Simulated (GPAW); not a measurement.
Property calculation of AlH2SF

System: AlH2SF, SMILES [F][AlH][SH].
Method: PBE/dzp, scalar-relativistic datasets (GPAW 26.7.0).

The geometry comes from this level: PBE0-D4/def2-TZVP.

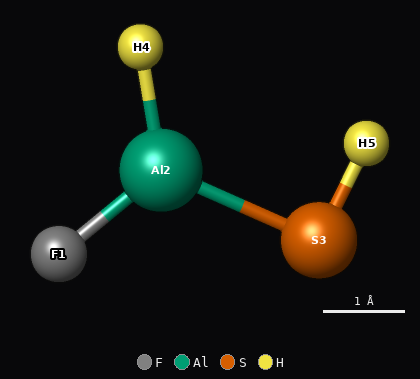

*The structure (ball-and-stick view, seen on its broad side; atoms are numbered from 1 in the order of the input). Sticks mark near contacts.*

Bond lengths as drawn: Al–F 1.65 Å, Al–H 1.57 Å, Al–S 2.17 Å and H–S 1.35 Å.

The input (calc.py):
```python
import numpy as np
from ase import Atoms
from ase.units import Bohr, Debye
from gpaw import GPAW

positions_bohr = np.array(
              [[ -2.274285,  -2.902241,   1.658235],
               [ -0.971130,  -0.584114,   0.046865],
               [  2.902808,   0.345064,   1.008169],
               [ -2.534312,   0.813338,  -2.050731],
               [  2.971216,   2.188681,  -0.740962]])
molecule = Atoms(['F', 'Al', 'S', 'H', 'H'], positions=positions_bohr * Bohr)
molecule.center(vacuum=4.5)

gpaw_calc = GPAW(mode='lcao', basis='dzp', h=0.18, xc='PBE', maxiter=150, txt='-')
molecule.calc = gpaw_calc

energy = molecule.get_potential_energy()
print(f'Energy: {energy:.5f} eV')
forces = molecule.get_forces()
print('Forces (eV/Ang)')
for symbol, f in zip(molecule.symbols, forces):
    print(f'{symbol:2} {f[0]:9.4f} {f[1]:9.4f} {f[2]:9.4f}')
dipole = molecule.get_dipole_moment() / Debye
print(f'Dipole                  {np.linalg.norm(dipole):.3f} D')
homo, lumo = gpaw_calc.get_homo_lumo()
print(f'HOMO: {homo:.3f} eV')
print(f'LUMO                    {lumo:.3f} eV')
print(f'Gap: {lumo - homo:.3f} eV')
```

Machine: 1 thread of Arm Neoverse V1, 24 GiB of memory available, shared host.

Launch command:
```bash
python3 calc.py
```

Output:
```
__  _  _
 | _ |_)|_||  |
 |__||  | ||/\| - 26.7.0

units:  Angstrom and eV
cores:  1
OpenMP: False

Versions:
  Python: 3.12.14
  ASE:    3.29.0
  Numpy:  2.5.5
  Scipy:  1.18.1
  Libxc:  7.0.0

        _gpaw.cpython-312-aarch64-linux-gnu.so

Input parameters:
  mode=LCAO(),
  basis={'default': 'dzp'},
  h=0.18,
  maxiter=150,
  xc=XC(name='PBE')
        .----------------------------.
       /|                            |
      / |                            |
     /  |                            |
    /   |                            |
   /    |                            |
  /     |                            |
 *      |                            |
 |      |                            |
 |      |              S             |
 |      |      F Al    H             |
 |      |       H                    |
 |      |                            |
 |      .----------------------------.
 |     /                            /
 |    /                            /
 |   /                            /
 |  /                            /
 | /                            /
 |/                            /
 *----------------------------*

Atoms  # Å, Bohr magnetons
|   | symbol |        x |        y |        z |    initial magnetic moments |
|---|--------|----------|----------|----------|-----------------------------|
| 0 |      F | 4.637600 | 4.500000 | 6.462700 | ( 0.0000,  0.0000,  0.0000) |
| 1 |     Al | 5.327200 | 5.726700 | 5.610000 | ( 0.0000,  0.0000,  0.0000) |
| 2 |      S | 7.377200 | 6.218400 | 6.118700 | ( 0.0000,  0.0000,  0.0000) |
| 3 |      H | 4.500000 | 6.466200 | 4.500000 | ( 0.0000,  0.0000,  0.0000) |
| 4 |      H | 7.413400 | 7.194000 | 5.193100 | ( 0.0000,  0.0000,  0.0000) |

Unit cell  # Å
| periodic |         x |         y |         z |   lengths |    angles |
|----------|-----------|-----------|-----------|-----------|-----------|
|       no | 11.913400 |  0.000000 |  0.000000 | 11.913400 | 90.000000 |
|       no |  0.000000 | 11.694000 |  0.000000 | 11.694000 | 90.000000 |
|       no |  0.000000 |  0.000000 | 10.962700 | 10.962700 | 90.000000 |

Number of symmetries: 1
Symmetry operations  # r_c * U_cc + t_c -> r_c
|   | kind |            matrix            |
|---|------|------------------------------|
| 0 |  E   |  1, 0, 0,  0, 1, 0,  0, 0, 1 |

BZ-sampling:
  Number of BZ points: 1
  Number of IBZ points: 1

  Monkhorst-Pack size: [1, 1, 1]
  Monkhorst-Pack shift: [0, 0, 0]

K-points  # in reciprocal-cell coordinates
|   |                                coordinates |     weight |
|---|--------------------------------------------|------------|
| 0 | (  0.00000000,   0.00000000,   0.00000000) | 1.00000000 |

basis functions: 49
Spin-components: 1 (collinear spins)
Bands:           14
Projectors:      21
Spin-degeneracy: 2
Datatype:        <class 'float'>

  Storage: CPU
  Wave functions: 5_488 bytes (5_488 per core)

Parallelization:
  kpt:    1
  domain: 1
  band:   1

Density:
  Valence electrons: 18.0
  Components: 1
  Grid points: [68 64 60]
  Charge: 0.0  # |e|

Potential:
  Grid points: [68 64 60]

species:
  F:
    name:    Fluorine
    Z:       9.0
    valence: 7
    core:    2
    charge:  0.0  # [|e|]
    file:    F.PBE.gz
    compensation charges:
      type: gauss
      rc: 0.20  # [Å]
      lmax: 2
    cutoffs:
      filter: 1.14  # [Å]
      core: 0.74  # [Å]
    projectors
    | kind |    occ | energy [eV] | rcut [Å] |
    |------|--------|-------------|----------|
    |   2s |  2.000 |     -29.898 |    0.635 |
    |   2p |  5.000 |     -11.110 |    0.635 |
    |    s |        |      -2.687 |    0.635 |
    |    p |        |      16.102 |    0.635 |
    |    d |        |       0.000 |    0.635 |

    LCAO basis set for F:
      Name: dzp
      File: F.dzp.basis.gz
      Number of radial functions: 5
      Number of spherical harmonics: 13
        l=0, rc=3.8594 Bohr: 2s-sz confined orbital
        l=1, rc=4.8750 Bohr: 2p-sz confined orbital
        l=0, rc=2.0156 Bohr: 2s-dz split-valence wave
        l=1, rc=2.6094 Bohr: 2p-dz split-valence wave
        l=2, rc=4.8750 Bohr: d-type Gaussian polarization
      Number of RI-basis functions 0

  Al:
    name:    Aluminium
    Z:       13.0
    valence: 3
    core:    10
    charge:  0.0  # [|e|]
    file:    Al.PBE.gz
    compensation charges:
      type: gauss
      rc: 0.34  # [Å]
      lmax: 2
    cutoffs:
      filter: 1.91  # [Å]
      core: 2.36  # [Å]
    projectors
    | kind |    occ | energy [eV] | rcut [Å] |
    |------|--------|-------------|----------|
    |   3s |  2.000 |      -7.753 |    1.085 |
    |   3p |  1.000 |      -2.712 |    1.085 |
    |    s |        |      19.459 |    1.085 |
    |    p |        |      24.499 |    1.085 |
    |    d |        |       0.000 |    1.085 |

    LCAO basis set for Al:
      Name: dzp
      File: Al.dzp.basis.gz
      Number of radial functions: 5
      Number of spherical harmonics: 13
        l=0, rc=7.8750 Bohr: 3s-sz confined orbital
        l=1, rc=10.4219 Bohr: 3p-sz confined orbital
        l=0, rc=4.6094 Bohr: 3s-dz split-valence wave
        l=1, rc=6.2812 Bohr: 3p-dz split-valence wave
        l=2, rc=10.4219 Bohr: d-type Gaussian polarization
      Number of RI-basis functions 0

  S:
    name:    Sulfur
    Z:       16.0
    valence: 6
    core:    10
    charge:  0.0  # [|e|]
    file:    S.PBE.gz
    compensation charges:
      type: gauss
      rc: 0.24  # [Å]
      lmax: 2
    cutoffs:
      filter: 1.77  # [Å]
      core: 1.66  # [Å]
    projectors
    | kind |    occ | energy [eV] | rcut [Å] |
    |------|--------|-------------|----------|
    |   3s |  2.000 |     -17.254 |    0.974 |
    |   3p |  4.000 |      -7.008 |    0.979 |
    |    s |        |       9.957 |    0.974 |
    |    p |        |      20.203 |    0.979 |
    |    d |        |       0.000 |    0.900 |

    LCAO basis set for S:
      Name: dzp
      File: S.dzp.basis.gz
      Number of radial functions: 5
      Number of spherical harmonics: 13
        l=0, rc=5.5156 Bohr: 3s-sz confined orbital
        l=1, rc=6.9375 Bohr: 3p-sz confined orbital
        l=0, rc=3.0469 Bohr: 3s-dz split-valence wave
        l=1, rc=3.9375 Bohr: 3p-dz split-valence wave
        l=2, rc=6.9375 Bohr: d-type Gaussian polarization
      Number of RI-basis functions 0

  H:
    name:    Hydrogen
    Z:       1.0
    valence: 1
    core:    0
    charge:  0.0  # [|e|]
    file:    H.PBE.gz
    compensation charges:
      type: gauss
      rc: 0.15  # [Å]
      lmax: 2
    cutoffs:
      filter: 0.85  # [Å]
      core: 0.53  # [Å]
    projectors
    | kind |    occ | energy [eV] | rcut [Å] |
    |------|--------|-------------|----------|
    |   1s |  1.000 |      -6.494 |    0.476 |
    |    s |        |      20.717 |    0.476 |
    |    p |        |       0.000 |    0.476 |

    LCAO basis set for H:
      Name: dzp
      File: H.dzp.basis.gz
      Number of radial functions: 3
      Number of spherical harmonics: 5
        l=0, rc=6.4219 Bohr: 1s-sz confined orbital
        l=0, rc=3.6094 Bohr: 1s-dz split-valence wave
        l=1, rc=6.4219 Bohr: p-type Gaussian polarization
      Number of RI-basis functions 0

Reference energy: -20200.104272  # eV

eigensolver:
  <gpaw.new.lcao.eigensolver.LCAOEigensolver object at 0xf70c9bc53020>
density mixing:
  MSR1-Mixer
  Pratt-step length: 0.05
  Maximum mixing coefficient: 0.75
  Old densities: 10
  SVD Regularization: 0.005
  Good broyden scale: 1.0
  Trust region scale: 1.0
  Backstep threshold: 4.0
  History deletion threshold: 6.0
  Fourier metric: weight=20.0, sigma=0.015

occupation numbers:
  # Zero width

FastPoissonSolver using
    Stencil: 6*3+1=19 point O(h^6) finite-difference Laplacian
    FFT axes: []
    FST axes: [np.int64(2), np.int64(1), np.int64(0)]

xc functional:
  name: PBE with 2 nearest neighbor stencil
interpolation: tri-quintic # 5. degree polynomial

        .----------------------------.
       /|                            |
      / |                            |
     /  |                            |
    /   |                            |
   /    |                            |
  /     |                            |
 *      |                            |
 |      |                            |
 |      |              S             |
 |      |      F Al    H             |
 |      |       H                    |
 |      |                            |
 |      .----------------------------.
 |     /                            /
 |    /                            /
 |   /                            /
 |  /                            /
 | /                            /
 |/                            /
 *----------------------------*

Atoms  # Å, Bohr magnetons
|   | symbol |        x |        y |        z |    initial magnetic moments |
|---|--------|----------|----------|----------|-----------------------------|
| 0 |      F | 4.637600 | 4.500000 | 6.462700 | ( 0.0000,  0.0000,  0.0000) |
| 1 |     Al | 5.327200 | 5.726700 | 5.610000 | ( 0.0000,  0.0000,  0.0000) |
| 2 |      S | 7.377200 | 6.218400 | 6.118700 | ( 0.0000,  0.0000,  0.0000) |
| 3 |      H | 4.500000 | 6.466200 | 4.500000 | ( 0.0000,  0.0000,  0.0000) |
| 4 |      H | 7.413400 | 7.194000 | 5.193100 | ( 0.0000,  0.0000,  0.0000) |

Unit cell  # Å
| periodic |         x |         y |         z |   lengths |    angles |
|----------|-----------|-----------|-----------|-----------|-----------|
|       no | 11.913400 |  0.000000 |  0.000000 | 11.913400 | 90.000000 |
|       no |  0.000000 | 11.694000 |  0.000000 | 11.694000 | 90.000000 |
|       no |  0.000000 |  0.000000 | 10.962700 | 10.962700 | 90.000000 |

Number of symmetries: 1
Symmetry operations  # r_c * U_cc + t_c -> r_c
|   | kind |            matrix            |
|---|------|------------------------------|
| 0 |  E   |  1, 0, 0,  0, 1, 0,  0, 0, 1 |

BZ-sampling:
  Number of BZ points: 1
  Number of IBZ points: 1

  Monkhorst-Pack size: [1, 1, 1]
  Monkhorst-Pack shift: [0, 0, 0]

K-points  # in reciprocal-cell coordinates
|   |                                coordinates |     weight |
|---|--------------------------------------------|------------|
| 0 | (  0.00000000,   0.00000000,   0.00000000) | 1.00000000 |

basis functions: 49
Spin-components: 1 (collinear spins)
Bands:           14
Projectors:      21
Spin-degeneracy: 2
Datatype:        <class 'float'>

  Storage: CPU
  Wave functions: 5_488 bytes (5_488 per core)

Parallelization:
  kpt:    1
  domain: 1
  band:   1

Density:
  Valence electrons: 18.0
  Components: 1
  Grid points: [68 64 60]
  Charge: 0.0  # |e|

Potential:
  Grid points: [68 64 60]

species:
  F:
    name:    Fluorine
    Z:       9.0
    valence: 7
    core:    2
    charge:  0.0  # [|e|]
    file:    F.PBE.gz
    compensation charges:
      type: gauss
      rc: 0.20  # [Å]
      lmax: 2
    cutoffs:
      filter: 1.14  # [Å]
      core: 0.74  # [Å]
    projectors
    | kind |    occ | energy [eV] | rcut [Å] |
    |------|--------|-------------|----------|
    |   2s |  2.000 |     -29.898 |    0.635 |
    |   2p |  5.000 |     -11.110 |    0.635 |
    |    s |        |      -2.687 |    0.635 |
    |    p |        |      16.102 |    0.635 |
    |    d |        |       0.000 |    0.635 |

    LCAO basis set for F:
      Name: dzp
      File: F.dzp.basis.gz
      Number of radial functions: 5
      Number of spherical harmonics: 13
        l=0, rc=3.8594 Bohr: 2s-sz confined orbital
        l=1, rc=4.8750 Bohr: 2p-sz confined orbital
        l=0, rc=2.0156 Bohr: 2s-dz split-valence wave
        l=1, rc=2.6094 Bohr: 2p-dz split-valence wave
        l=2, rc=4.8750 Bohr: d-type Gaussian polarization
      Number of RI-basis functions 0

  Al:
    name:    Aluminium
    Z:       13.0
    valence: 3
    core:    10
    charge:  0.0  # [|e|]
    file:    Al.PBE.gz
    compensation charges:
      type: gauss
      rc: 0.34  # [Å]
      lmax: 2
    cutoffs:
      filter: 1.91  # [Å]
      core: 2.36  # [Å]
    projectors
    | kind |    occ | energy [eV] | rcut [Å] |
    |------|--------|-------------|----------|
    |   3s |  2.000 |      -7.753 |    1.085 |
    |   3p |  1.000 |      -2.712 |    1.085 |
    |    s |        |      19.459 |    1.085 |
    |    p |        |      24.499 |    1.085 |
    |    d |        |       0.000 |    1.085 |

    LCAO basis set for Al:
      Name: dzp
      File: Al.dzp.basis.gz
      Number of radial functions: 5
      Number of spherical harmonics: 13
        l=0, rc=7.8750 Bohr: 3s-sz confined orbital
        l=1, rc=10.4219 Bohr: 3p-sz confined orbital
        l=0, rc=4.6094 Bohr: 3s-dz split-valence wave
        l=1, rc=6.2812 Bohr: 3p-dz split-valence wave
        l=2, rc=10.4219 Bohr: d-type Gaussian polarization
      Number of RI-basis functions 0

  S:
    name:    Sulfur
    Z:       16.0
    valence: 6
    core:    10
    charge:  0.0  # [|e|]
    file:    S.PBE.gz
    compensation charges:
      type: gauss
      rc: 0.24  # [Å]
      lmax: 2
    cutoffs:
      filter: 1.77  # [Å]
      core: 1.66  # [Å]
    projectors
    | kind |    occ | energy [eV] | rcut [Å] |
    |------|--------|-------------|----------|
    |   3s |  2.000 |     -17.254 |    0.974 |
    |   3p |  4.000 |      -7.008 |    0.979 |
    |    s |        |       9.957 |    0.974 |
    |    p |        |      20.203 |    0.979 |
    |    d |        |       0.000 |    0.900 |

    LCAO basis set for S:
      Name: dzp
      File: S.dzp.basis.gz
      Number of radial functions: 5
      Number of spherical harmonics: 13
        l=0, rc=5.5156 Bohr: 3s-sz confined orbital
        l=1, rc=6.9375 Bohr: 3p-sz confined orbital
        l=0, rc=3.0469 Bohr: 3s-dz split-valence wave
        l=1, rc=3.9375 Bohr: 3p-dz split-valence wave
        l=2, rc=6.9375 Bohr: d-type Gaussian polarization
      Number of RI-basis functions 0

  H:
    name:    Hydrogen
    Z:       1.0
    valence: 1
    core:    0
    charge:  0.0  # [|e|]
    file:    H.PBE.gz
    compensation charges:
      type: gauss
      rc: 0.15  # [Å]
      lmax: 2
    cutoffs:
      filter: 0.85  # [Å]
      core: 0.53  # [Å]
    projectors
    | kind |    occ | energy [eV] | rcut [Å] |
    |------|--------|-------------|----------|
    |   1s |  1.000 |      -6.494 |    0.476 |
    |    s |        |      20.717 |    0.476 |
    |    p |        |       0.000 |    0.476 |

    LCAO basis set for H:
      Name: dzp
      File: H.dzp.basis.gz
      Number of radial functions: 3
      Number of spherical harmonics: 5
        l=0, rc=6.4219 Bohr: 1s-sz confined orbital
        l=0, rc=3.6094 Bohr: 1s-dz split-valence wave
        l=1, rc=6.4219 Bohr: p-type Gaussian polarization
      Number of RI-basis functions 0

Reference energy: -20200.104272  # eV

eigensolver:
  <gpaw.new.lcao.eigensolver.LCAOEigensolver object at 0xf70c99b92120>
density mixing:
  MSR1-Mixer
  Pratt-step length: 0.05
  Maximum mixing coefficient: 0.75
  Old densities: 10
  SVD Regularization: 0.005
  Good broyden scale: 1.0
  Trust region scale: 1.0
  Backstep threshold: 4.0
  History deletion threshold: 6.0
  Fourier metric: weight=20.0, sigma=0.015

occupation numbers:
  # Zero width

FastPoissonSolver using
    Stencil: 6*3+1=19 point O(h^6) finite-difference Laplacian
    FFT axes: []
    FST axes: [np.int64(2), np.int64(1), np.int64(0)]

xc functional:
  name: PBE with 2 nearest neighbor stencil
interpolation: tri-quintic # 5. degree polynomial

Initialization done in: 4.190 s

convergence criteria:
- Maximum [total energy] change in last 3 cyles: 0.0005 eV / valence electron
- Maximum integral of absolute [dens]ity change: 0.0001 electrons / valence electron
- Maximum integral of absolute [eigenst]ate change: 4e-08 eV^2 / valence electron
maximum number of iterations: 150

SCF iterations
|iter     |     time |      energy | eigst |  dens |
|---------|----------|-------------|-------|-------|
|iter:   1| 00:00:04 |  -20.464571 |      c|       |
|iter:   2| 00:00:05 |  -20.223360 |      c| -0.81 |
|iter:   3| 00:00:06 |  -19.303364 |      c| -0.85 |
|iter:   4| 00:00:06 |  -19.285527 |      c| -1.33 |
|iter:   5| 00:00:07 |  -19.278678 |      c| -1.74 |
|iter:   6| 00:00:07 |  -19.278562c|      c| -2.29 |
|iter:   7| 00:00:08 |  -19.278548c|      c| -3.06 |
|iter:   8| 00:00:09 |  -19.278548c|      c| -3.49 |
|iter:   9| 00:00:09 |  -19.278548c|      c| -4.29c|

Converged in 9 steps
SCF loop duration: 4.860 s (0.540 s/step)
Energy contributions relative to reference atoms: (reference = -20200.104272)

Energy contributions:
  Kinetic:          28.843384
  Coulomb:         -27.968428
  Zero:              0.241136
  External:          0.000000
  Xc:              -20.394640
  Entropy:           0.000000
  Spinorbit:         0.000000
  ----------------------------
  Free energy:     -19.278548
  Extrapolated:    -19.278548

dipole moment: (0.093300, 0.292863, -0.237995)  # |e|*Ang

Fermi level: -4.064
Eigenvalues  # (at kpt = [0.000, 0.000, 0.000])
| band index |      eig [eV] | occ [0-2] |
|------------|---------------|-----------|
|          0 |       -28.424 |     2.000 |
|          1 |       -18.142 |     2.000 |
|          2 |       -11.174 |     2.000 |
|          3 |       -10.215 |     2.000 |
|          4 |        -9.425 |     2.000 |
|          5 |        -9.319 |     2.000 |
|          6 |        -8.986 |     2.000 |
|          7 |        -7.428 |     2.000 |
|          8 |        -6.608 |     2.000 |
|          9 |        -1.520 |     0.000 |
|         10 |        -0.603 |     0.000 |
|         11 |         0.056 |     0.000 |
|         12 |         0.502 |     0.000 |
|         13 |         3.185 |     0.000 |

Gap: 5.088 eV
Transition (v -> c):
  (s=0, k=0, n=8, [0.00, 0.00, 0.00]) -> (s=0, k=0, n=9, [0.00, 0.00, 0.00])
No difference between direct/indirect transitions
vacuum-level: 0.000  # V
Energy: -19.27855 eV

Forces  # eV/Ang
|        x |        y |        z |
|----------|----------|----------|
| -0.48509 | -0.95043 |  0.67414 |  # F    0
|  0.25484 |  0.80030 | -0.65103 |  # Al   1
|  0.39506 | -0.45670 |  0.59694 |  # S    2
| -0.08502 |  0.05592 | -0.09714 |  # H    3
| -0.00852 |  0.50216 | -0.49309 |  # H    4

Force computation time: 0.212  # s
Forces (eV/Ang)
F    -0.4851   -0.9504    0.6741
Al    0.2548    0.8003   -0.6510
S     0.3951   -0.4567    0.5969
H    -0.0850    0.0559   -0.0971
H    -0.0085    0.5022   -0.4931
Dipole                  1.867 D
HOMO: -6.608 eV
LUMO                    -1.520 eV
Gap: 5.088 eV
```

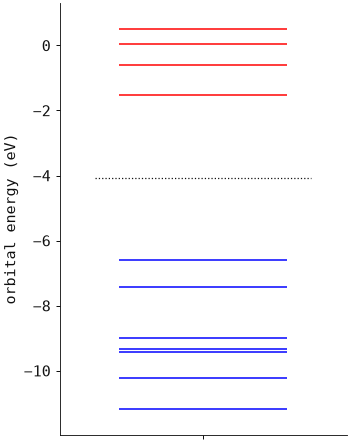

*Orbital energies near the frontier; the dotted line parts filled from empty levels, and levels within 0.02 eV of each other stand side by side.*

Highest filled −6.61 eV, lowest empty −1.52 eV, 5.09 eV apart.

Summary:

| quantity | value |
| --- | --- |
| outcome | converged |
| energy relative to the program's reference atoms | −19.2785 eV |
| basis functions | 49 |
| largest force | 1.262 eV/Å |
| HOMO | −6.61 eV |
| LUMO | −1.52 eV |
| dipole moment | 1.87 D |
| wall time | 9.9 s |
| peak memory | 0.63 GiB |
